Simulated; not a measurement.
# Amorphous 82P₂O₅-18La₂O₃ (mol %): density of states

Amorphous 82P₂O₅-18La₂O₃ (mol %). The cell has 73 atoms. It was melted and quenched with a classical force field, with Nd in place of La, then relaxed with the functional used here. Computed with PBE (a plane-wave cutoff of 420 eV and the Γ point alone). The curves show what each element contributes.

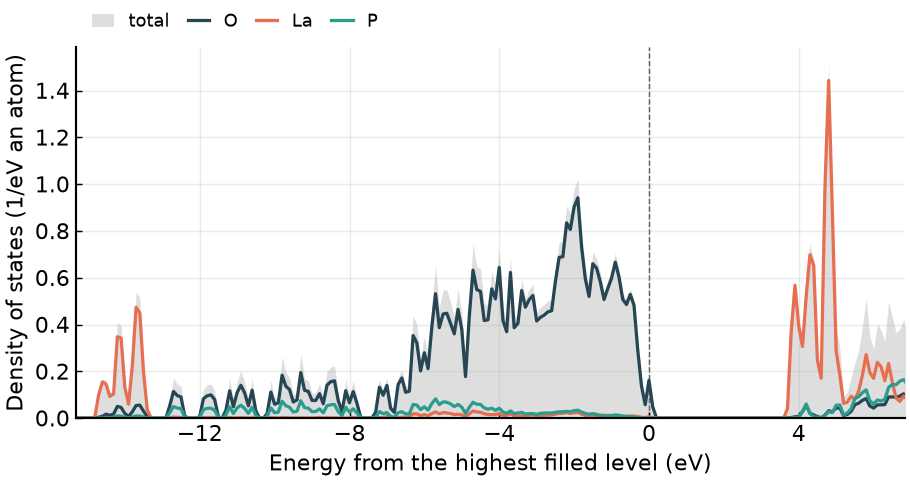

Filled and empty levels are 3.8 eV apart. Only the Γ point was run; other k-points may narrow this a little. The uppermost 1.5 eV of filled states are almost all O p. The first empty states are La 4f, which PBE puts too low; in reality La 5d states lie below them. The group between −14.8 and −13.4 eV holds 6 electrons a lanthanum atom: the La p shell. Gaps from PBE are as a rule too small. Another cell of the same composition would give somewhat different levels, above all at the edges of the gap, where single levels can stand apart from the rest.

Cost of the run (SCF and DOS, PBE, La4P18O51, 73 atoms, k-mesh 1×1×1, cutoff 420 eV): 14 s of wall time on 4 threads of Intel Xeon at 2.80GHz (Skylake/Cascade Lake), shared host.
